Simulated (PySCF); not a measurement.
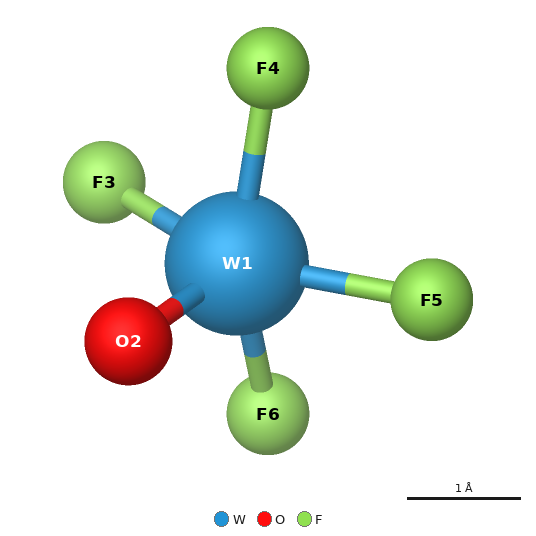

Orthographic view with a scale bar. The species is neutral and a spin singlet. Computed geometry: PBE0/def2-TZVP with core potentials optimisation.

Give an XYZ file in the frame of the picture: x to the right, y up, z towards the viewer, origin at the mean of the atomic positions.

```xyz
6
WOF4
W   -0.02  -0.02   0.03
O   -0.99  -0.71   1.21
F   -1.20   0.70  -1.20
F    0.25   1.72   0.60
F    1.71  -0.34   0.58
F    0.25  -1.35  -1.21
```

The search tried a few shapes and spins; others may lie lower.

Time and hardware: the calculation behind this (6 atoms in its input) took 1.7 min of wall time on 4 threads of Arm Neoverse V2. The host was shared, so the time is rough.
